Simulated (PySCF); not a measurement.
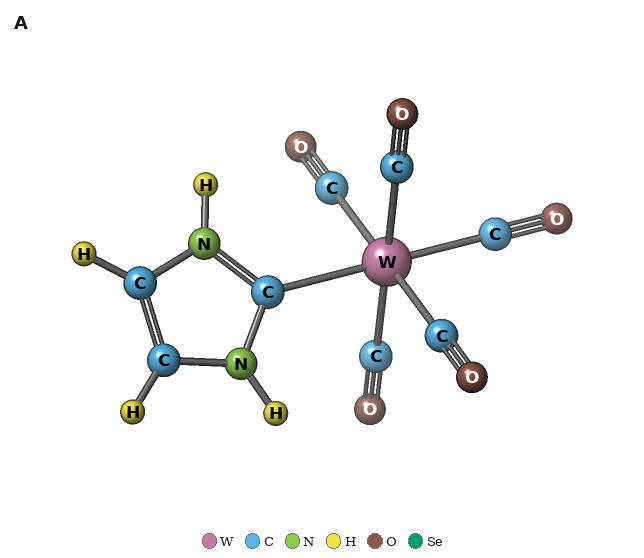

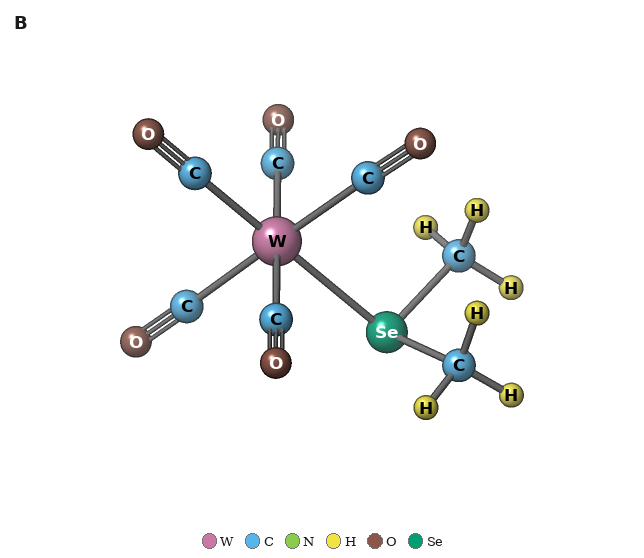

Two related species, optimised with PBE0-D3(BJ)/def2-SVP; properties computed with PySCF 2.14.0. Both: charge 0, singlet.

**Identify both.**

A is W(IH)(CO)5, B is W(SeMe2)(CO)5.

Compare them. With CAM-B3LYP/def2-SVPD, core potentials on W: dipole moment (D), HOMO–LUMO gap (eV), HOMO energy (Kohn–Sham orbital) (eV), lowest vertical singlet excitation (eV), mean static polarisability (bohr³). With PBE0-D3(BJ)/def2-SVP: mean W–C length (Å).

```csv
quantity,A,B
dipole moment (D),8.12,5.72
HOMO–LUMO gap (eV),6.46,6.40
HOMO energy (Kohn–Sham orbital) (eV),−6.94,−7.37
lowest vertical singlet excitation (eV),3.28,3.22
mean static polarisability (bohr³),182.9,181.7
mean W–C length (Å),2.083,2.047
```

Each is one conformer, and no frequency run is at hand to confirm it as a minimum.

Run times: 4 timed runs behind this (inputs of 20 atoms) needed 3.1 to 5.2 min of wall time each, on 2 threads of Intel Xeon 6975P-C or Intel Xeon Platinum 8488C. The hosts were shared, so the times are rough.
